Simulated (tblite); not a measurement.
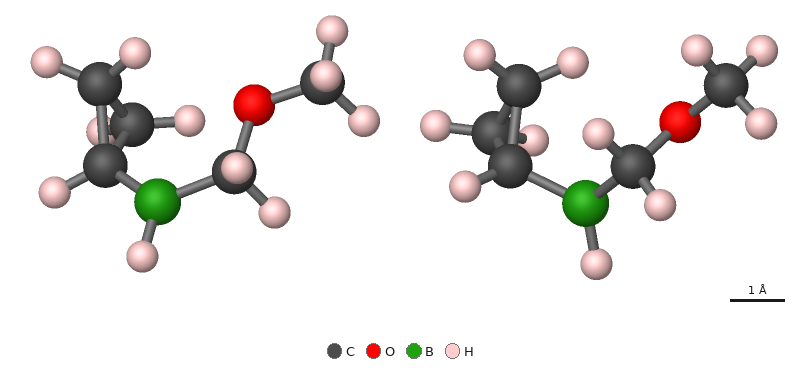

Two geometries of C5H11BO, drawn at one scale. One is the start of a relaxation, the other its converged end. The picture is a ball-and-stick view, seen at a tilt.

Computed with GFN2-xTB geometry optimisation, gas phase (tblite). 

Which one is relaxed?

The left one is the relaxed one. An H atom moves most after the best rigid fit: 1.78 Å. By element the largest moves are H 1.78 Å, B 0.90 Å, C 0.74 Å, O 0.59 Å. Near-neighbour distances that change, for instance: B–C 1.591 → 1.535 Å, C–H 1.122 → 1.077 Å, C–C 1.514 → 1.475 Å, C–H 1.112 → 1.089 Å. Among the angles between lasting bonds that change: O–C–B 104.0° → 116.6°, C–B–C 114.0° → 125.3°, B–C–C 110.8° → 121.9°. After 124 geometry steps the energy has fallen by 0.867 eV.

Time and hardware: the GFN2-xTB geometry optimisation behind this (18 atoms in its input) took 0.59 s (wall time) on one thread of Arm Neoverse V2, with a peak memory of 0.18 GiB. The host was shared with other jobs.
